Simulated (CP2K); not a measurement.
**A workflow on SiH2Cl2 (dichlorosilane (DCS))**

Wanted: energy and forces (HF/TZVP-MOLOPT-PBE0-GTH), then energy and gradient, then energy and gradient of SiH2Cl2 (dichlorosilane (DCS)). The setting varied is the solver. 

The results are computed with CP2K 2026.2.

## (1) The molecule

The species is SiH2Cl2 (5 atoms), meant as a singlet with charge 0. As SMILES, `Cl[SiH2]Cl`. Geometry: relaxed at PBE0-D4/def2-TZVP.

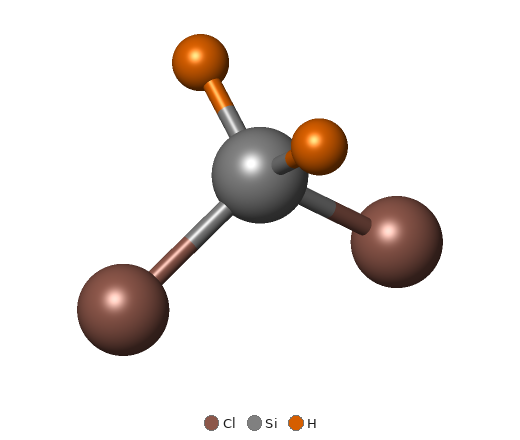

The structure, seen from a chosen angle (chlorine brown, silicon grey, hydrogen orange).

## (2) Energy and forces at HF/TZVP-MOLOPT-PBE0-GTH (core potential, admm exchange PBEX, admm type ADMM2) (run 1)

Contents of run.inp:

```
&GLOBAL
    PROJECT_NAME run
    RUN_TYPE ENERGY_FORCE
    PRINT_LEVEL MEDIUM
&END

&FORCE_EVAL
    METHOD QUICKSTEP
    &DFT
        BASIS_SET_FILE_NAME BASIS_MOLOPT_UZH
        BASIS_SET_FILE_NAME BASIS_ADMM_UZH
        POTENTIAL_FILE_NAME POTENTIAL_UZH
        CHARGE 0
        MULTIPLICITY 1
        ! Quickstep
        &QS
            METHOD GPW
            EPS_DEFAULT 1.0E-10
        &END
        &MGRID
            CUTOFF 400
            REL_CUTOFF 50
            NGRIDS 4
        &END
        ! cluster boundary conditions
        &POISSON
            PERIODIC NONE
            POISSON_SOLVER WAVELET
        &END
        &SCF
            SCF_GUESS ATOMIC
            EPS_SCF 1.0E-06
            MAX_SCF 50
            &OT ON
                MINIMIZER DIIS
                PRECONDITIONER FULL_ALL
            &END
            &OUTER_SCF
                EPS_SCF 1.0E-06
                MAX_SCF 6
            &END
        &END
        &XC
            &XC_FUNCTIONAL NONE
            &END
            ! exact exchange
            &HF
                FRACTION 1
                &SCREENING
                    EPS_SCHWARZ 1.0E-09
                    SCREEN_ON_INITIAL_P F
                &END
                &INTERACTION_POTENTIAL
                    POTENTIAL_TYPE COULOMB
                &END
                &MEMORY
                    MAX_MEMORY 1050
                &END
            &END
        &END
        &AUXILIARY_DENSITY_MATRIX_METHOD
            ADMM_TYPE ADMM2
            EXCH_CORRECTION_FUNC PBEX
        &END
        &PRINT
            &MOMENTS
                PERIODIC F
                REFERENCE COM
                MAX_MOMENT 1
            &END
            &MO_CUBES
                NLUMO 3
                NHOMO -1
                WRITE_CUBE F
            &END
            &HIRSHFELD OFF
            &END
        &END
    &END
    ! atoms, cell and kinds
    &SUBSYS
        &CELL
            ABC [angstrom] 9.9 9.9 9.9
            PERIODIC NONE
        &END
        &COORD
            Cl    -1.036100    -0.393400     1.609300
            Si     0.136800    -0.071700    -0.028900
            Cl    -0.799200     1.196800    -1.324000
            H      0.352000    -1.362200    -0.711200
            H      1.396500     0.556600     0.413400
        &END
        &TOPOLOGY
            &CENTER_COORDINATES
            &END
        &END
        &KIND Cl
            BASIS_SET ORB TZVP-MOLOPT-PBE0-GTH-q7
            BASIS_SET AUX_FIT admm-dzp-q7
            POTENTIAL GTH-PBE0-q7
        &END
        &KIND Si
            BASIS_SET ORB TZVP-MOLOPT-PBE0-GTH-q4
            BASIS_SET AUX_FIT admm-dzp-q4
            POTENTIAL GTH-PBE0-q4
        &END
        &KIND H
            BASIS_SET ORB TZVP-MOLOPT-PBE0-GTH-q1
            BASIS_SET AUX_FIT admm-dzp-q1
            POTENTIAL GTH-PBE0-q1
        &END
    &END
    &PRINT
        &FORCES ON
        &END
    &END
&END
```

On the command line:

```console
$ OMP_NUM_THREADS=1 cp2k.psmp -i run.inp -o run.out
```

The program printed:

```text
CP2K| version string:                                       CP2K version 2026.2
[...]
 GLOBAL| Method name                                                        CP2K
[...]
 GLOBAL| Run type                                                   ENERGY_FORCE
[...]
 DFT| Spin restricted Kohn-Sham (RKS) calculation                            RKS
 DFT| Multiplicity                                                             1
[...]
 DFT| Charge                                                                   0
[...]
 QS| Method:                                                                 GPW
[...]
 QS| Density cutoff [a.u.]:                                                200.0
[...]
 QS| Relative density cutoff [a.u.]:                                        25.0
[...]
                             - Atoms:                                          5
[...]
                             - Spherical basis functions:                     63
[...]
 Number of electrons:                                                         20
[...]
     1 OT DIIS     0.15E+00    4.1     0.07080512       -33.3804348207 -3.34E+01
[...]
    44 OT DIIS     0.15E+00    2.6     0.00000071       -34.5668042697 -4.58E-10
  *** SCF run converged in    44 steps ***
[...]
  Overlap energy of the core charge distribution:               0.00000003717437
  Self energy of the core charge distribution:                -79.87380978442970
  Core Hamiltonian energy:                                     18.47794853069668
  Hartree energy:                                              33.97569603629285
  Exchange-correlation energy:                                 -0.00711658824518
  Hartree-Fock Exchange energy:                                -7.13952250121256
  Total energy:                                               -34.56680426972355
[...]
                     Mulliken Population Analysis
 #  Atom  Element  Kind  Atomic population                           Net charge
       1     Cl       1          7.370504                             -0.370504
       2     Si       2          3.069100                              0.930900
       3     Cl       1          7.370453                             -0.370453
       4     H        3          1.094970                             -0.094970
       5     H        3          1.094973                             -0.094973
 # Total charge                             20.000000                  0.000000
[...]
  Dipole moment [Debye]
    X=  0.1425237E+01 Y= -0.6396592E+00 Z= -0.2321117E+00  Total=      1.5793481
[...]
 HOMO - LUMO gap [eV] :   15.645427
 ENERGY| Total FORCE_EVAL ( QS ) energy [hartree]            -34.566804269790779
 FORCES| Atomic forces [hartree/bohr]
 FORCES|   Atom     x               y               z               |f|
 FORCES|      1  4.84800803E-04  2.90016222E-04 -9.43726463E-04   1.09989130E-03
 FORCES|      2  9.91641474E-03 -4.46832525E-03 -1.59482780E-03   1.09929381E-02
 FORCES|      3  3.21846907E-04 -6.31758267E-04  7.85591502E-04   1.05823341E-03
 FORCES|      4 -1.88679092E-03  8.78601687E-03  4.61679657E-03   1.01029146E-02
 FORCES|      5 -8.83574573E-03 -3.97520504E-03 -2.86331697E-03   1.01030313E-02
 FORCES| Sum     5.25791720E-07  7.44536563E-07  5.16846382E-07
 FORCES| Total atomic force                                       1.04781764E-06
[...]
```

Run time: 2.2 min. Hardware: 1 thread of Intel Xeon Platinum 8488C (Sapphire Rapids), shared host; peak memory 0.91 GiB.

## (3) Energy and gradient at HF/TZVP-MOLOPT-PBE0-GTH (core potential, admm exchange PBEX, admm type ADMM2) (run 2)

Contents of run.inp:

```
&GLOBAL
    PROJECT_NAME run
    RUN_TYPE ENERGY_FORCE
    PRINT_LEVEL MEDIUM
&END GLOBAL

&FORCE_EVAL
    METHOD QS
    &DFT
        BASIS_SET_FILE_NAME BASIS_MOLOPT_UZH
        BASIS_SET_FILE_NAME BASIS_ADMM_UZH
        POTENTIAL_FILE_NAME POTENTIAL_UZH
        &QS
            METHOD GPW
            EPS_DEFAULT 1.0E-10
        &END QS
        &MGRID
            CUTOFF 400
            REL_CUTOFF 50
            NGRIDS 4
        &END MGRID
        &POISSON
            PERIODIC NONE
            POISSON_SOLVER WAVELET
        &END POISSON
        &SCF
            SCF_GUESS ATOMIC
            EPS_SCF 1.0E-06
            MAX_SCF 50
            &OT
                MINIMIZER CG
                PRECONDITIONER FULL_SINGLE_INVERSE
            &END OT
            &OUTER_SCF
                EPS_SCF 1.0E-06
                MAX_SCF 6
            &END OUTER_SCF
        &END SCF
        &XC
            &XC_FUNCTIONAL NONE
            &END XC_FUNCTIONAL
            &HF
                FRACTION 1
                &SCREENING
                    EPS_SCHWARZ 1.0E-09
                &END SCREENING
                &MEMORY
                    MAX_MEMORY 1050
                &END MEMORY
            &END HF
        &END XC
        &AUXILIARY_DENSITY_MATRIX_METHOD
            ADMM_TYPE ADMM2
            EXCH_CORRECTION_FUNC PBEX
        &END AUXILIARY_DENSITY_MATRIX_METHOD
        &PRINT
            &MOMENTS
                PERIODIC F
                REFERENCE COM
                MAX_MOMENT 1
            &END MOMENTS
            &MO_CUBES
                NLUMO 3
                NHOMO -1
                WRITE_CUBE F
            &END MO_CUBES
            &HIRSHFELD OFF
            &END HIRSHFELD
        &END PRINT
    &END DFT
    &SUBSYS
        &CELL
            ABC 9.9 9.9 9.9
            PERIODIC NONE
        &END CELL
        &COORD
            Cl    -1.036100    -0.393400     1.609300
            Si     0.136800    -0.071700    -0.028900
            Cl    -0.799200     1.196800    -1.324000
            H      0.352000    -1.362200    -0.711200
            H      1.396500     0.556600     0.413400
        &END COORD
        &TOPOLOGY
            &CENTER_COORDINATES
            &END CENTER_COORDINATES
        &END TOPOLOGY
        &KIND Cl
            BASIS_SET ORB TZVP-MOLOPT-PBE0-GTH-q7
            BASIS_SET AUX_FIT admm-dzp-q7
            POTENTIAL GTH-PBE0-q7
        &END KIND
        &KIND Si
            BASIS_SET ORB TZVP-MOLOPT-PBE0-GTH-q4
            BASIS_SET AUX_FIT admm-dzp-q4
            POTENTIAL GTH-PBE0-q4
        &END KIND
        &KIND H
            BASIS_SET ORB TZVP-MOLOPT-PBE0-GTH-q1
            BASIS_SET AUX_FIT admm-dzp-q1
            POTENTIAL GTH-PBE0-q1
        &END KIND
    &END SUBSYS
    &PRINT
        &FORCES ON
        &END FORCES
    &END PRINT
&END FORCE_EVAL
```

On the command line:

```console
$ OMP_NUM_THREADS=1 cp2k.psmp -i run.inp > run.out 2>&1
```

The program printed, cut to the lines that bear on the results:

```text
CP2K| version string:                                       CP2K version 2026.2
[...]
 GLOBAL| Method name                                                        CP2K
[...]
 GLOBAL| Run type                                                   ENERGY_FORCE
[...]
 DFT| Spin restricted Kohn-Sham (RKS) calculation                            RKS
 DFT| Multiplicity                                                             1
[...]
 DFT| Charge                                                                   0
[...]
 QS| Method:                                                                 GPW
[...]
 QS| Density cutoff [a.u.]:                                                200.0
[...]
 QS| Relative density cutoff [a.u.]:                                        25.0
[...]
                             - Atoms:                                          5
[...]
                             - Spherical basis functions:                     63
[...]
 Number of electrons:                                                         20
[...]
     1 OT CG       0.80E-01    3.7     0.10550174       -33.3804348207 -3.34E+01
[...]
    32 OT CG       0.11E+00    2.8     0.00000081       -34.5668042698 -8.41E-11
  *** SCF run converged in    32 steps ***
[...]
  Overlap energy of the core charge distribution:               0.00000003717437
  Self energy of the core charge distribution:                -79.87380978442970
  Core Hamiltonian energy:                                     18.47795666634511
  Hartree energy:                                              33.97568932416114
  Exchange-correlation energy:                                 -0.00711665176514
  Hartree-Fock Exchange energy:                                -7.13952386125244
  Total energy:                                               -34.56680426976664
[...]
                     Mulliken Population Analysis
 #  Atom  Element  Kind  Atomic population                           Net charge
       1     Cl       1          7.370502                             -0.370502
       2     Si       2          3.069099                              0.930901
       3     Cl       1          7.370456                             -0.370456
[...]
  Dipole moment [Debye]
    X=  0.1425238E+01 Y= -0.6396643E+00 Z= -0.2320993E+00  Total=      1.5793495
[...]
 HOMO - LUMO gap [eV] :   15.645422
 ENERGY| Total FORCE_EVAL ( QS ) energy [hartree]            -34.566804269790147
[...]
```

Run time: 2.6 min. Hardware: 1 thread of Intel Xeon Platinum 8488C (Sapphire Rapids), shared host; peak memory 0.91 GiB.

## (4) Energy and forces at HF/TZVP-MOLOPT-PBE0-GTH (core potential, admm exchange PBEX, admm type ADMM2) (run 3)

Contents of gas.inp:

```
&GLOBAL
  PROJECT gas
  RUN_TYPE ENERGY_FORCE
  PRINT_LEVEL MEDIUM
&END

&FORCE_EVAL
  METHOD QUICKSTEP
  &DFT
    BASIS_SET_FILE_NAME BASIS_MOLOPT_UZH
    BASIS_SET_FILE_NAME BASIS_ADMM_UZH
    POTENTIAL_FILE_NAME POTENTIAL_UZH
    &QS
      METHOD GPW
      EPS_DEFAULT 1.0E-10
    &END
    &MGRID
      CUTOFF 400
      REL_CUTOFF 50
      NGRIDS 4
    &END
    &POISSON
      PERIODIC NONE
      POISSON_SOLVER WAVELET
    &END
    &SCF
      SCF_GUESS ATOMIC
      EPS_SCF 1.0E-06
      MAX_SCF 150
      ADDED_MOS 5
      &DIAGONALIZATION
        ALGORITHM STANDARD
      &END
      &MIXING
        METHOD DIRECT_P_MIXING
        ALPHA 0.4
      &END
    &END
    &XC
      &XC_FUNCTIONAL NONE
      &END
      &HF
        FRACTION 1
        &SCREENING
          EPS_SCHWARZ 1.0E-09
        &END
        &MEMORY
          MAX_MEMORY 1050
        &END
      &END
    &END
    &AUXILIARY_DENSITY_MATRIX_METHOD
      ADMM_TYPE ADMM2
      EXCH_CORRECTION_FUNC PBEX
    &END
    &PRINT
      &MOMENTS
        PERIODIC F
        REFERENCE COM
        MAX_MOMENT 1
      &END
      &MO ON
        ENERGIES T
        OCCUPATION_NUMBERS T
        NDIGITS 6
        &EACH
          QS_SCF 0
        &END
        ADD_LAST NUMERIC
      &END
      &HIRSHFELD OFF
      &END
    &END
  &END
  &SUBSYS
    &CELL
      ABC 9.9 9.9 9.9
      PERIODIC NONE
    &END
    &COORD
      Cl    -1.036100    -0.393400     1.609300
      Si     0.136800    -0.071700    -0.028900
      Cl    -0.799200     1.196800    -1.324000
      H      0.352000    -1.362200    -0.711200
      H      1.396500     0.556600     0.413400
    &END
    &TOPOLOGY
      &CENTER_COORDINATES
      &END
    &END
    &KIND Cl
      BASIS_SET ORB TZVP-MOLOPT-PBE0-GTH-q7
      BASIS_SET AUX_FIT admm-dzp-q7
      POTENTIAL GTH-PBE0-q7
    &END
    &KIND Si
      BASIS_SET ORB TZVP-MOLOPT-PBE0-GTH-q4
      BASIS_SET AUX_FIT admm-dzp-q4
      POTENTIAL GTH-PBE0-q4
    &END
    &KIND H
      BASIS_SET ORB TZVP-MOLOPT-PBE0-GTH-q1
      BASIS_SET AUX_FIT admm-dzp-q1
      POTENTIAL GTH-PBE0-q1
    &END
  &END
  &PRINT
    &FORCES ON
    &END
  &END
&END
```

On the command line:

```console
$ OMP_NUM_THREADS=1 cp2k.psmp gas.inp > gas.out
```

The program printed, cut to the lines that bear on the results:

```text
CP2K| version string:                                       CP2K version 2026.2
[...]
 GLOBAL| Method name                                                        CP2K
[...]
 GLOBAL| Run type                                                   ENERGY_FORCE
[...]
 DFT| Spin restricted Kohn-Sham (RKS) calculation                            RKS
 DFT| Multiplicity                                                             1
[...]
 DFT| Charge                                                                   0
[...]
 QS| Method:                                                                 GPW
[...]
 QS| Density cutoff [a.u.]:                                                200.0
[...]
 QS| Relative density cutoff [a.u.]:                                        25.0
[...]
                             - Atoms:                                          5
[...]
                             - Spherical basis functions:                     63
[...]
 Number of electrons:                                                         20
[...]
     1 P_Mix/Diag. 0.40E+00    4.6     1.79709070       -33.3804348207 -3.34E+01
[...]
    16 DIIS/Diag.  0.38E-06    3.5     0.00000052       -34.5668042698 -9.21E-12
  *** SCF run converged in    16 steps ***
[...]
  Overlap energy of the core charge distribution:               0.00000003717437
  Self energy of the core charge distribution:                -79.87380978442970
  Core Hamiltonian energy:                                     18.47795270638375
  Hartree energy:                                              33.97569280689953
  Exchange-correlation energy:                                 -0.00711664612595
  Hartree-Fock Exchange energy:                                -7.13952338971570
  Total energy:                                               -34.56680426981369
[...]
                     Mulliken Population Analysis
 #  Atom  Element  Kind  Atomic population                           Net charge
       1     Cl       1          7.370503                             -0.370503
       2     Si       2          3.069101                              0.930899
       3     Cl       1          7.370453                             -0.370453
[...]
  Dipole moment [Debye]
    X=  0.1425236E+01 Y= -0.6396566E+00 Z= -0.2321079E+00  Total=      1.5793454
 ENERGY| Total FORCE_EVAL ( QS ) energy [hartree]            -34.566804269814277
[...]
```

Run time: 55 s. Hardware: 1 thread of Intel Xeon Platinum 8488C (Sapphire Rapids), shared host; peak memory 0.9 GiB.

## (5) What came out

| quantity | value |
| --- | --- |
| run 1, HF/TZVP-MOLOPT-PBE0-GTH: total energy | -34.56680 Eh |
| run 1, HF/TZVP-MOLOPT-PBE0-GTH: dipole moment | 1.58 D |
| run 1, HF/TZVP-MOLOPT-PBE0-GTH: HOMO energy | -12.51 eV |
| run 1, HF/TZVP-MOLOPT-PBE0-GTH: LUMO energy | 3.14 eV |
| run 1, HF/TZVP-MOLOPT-PBE0-GTH: HOMO–LUMO gap | 15.65 eV |
| run 1, HF/TZVP-MOLOPT-PBE0-GTH: largest force on an atom | 0.565 eV/Å |

In words: The largest force (run 1, HF/TZVP-MOLOPT-PBE0-GTH) is 0.57 eV/Å: the shape isn't a stationary point for this species at this level. The largest force (run 3, HF/TZVP-MOLOPT-PBE0-GTH) is 0.57 eV/Å: the shape isn't a stationary point for this species at this level. The largest force (run 2, HF/TZVP-MOLOPT-PBE0-GTH) is 0.57 eV/Å: the shape isn't a stationary point for this species at this level.
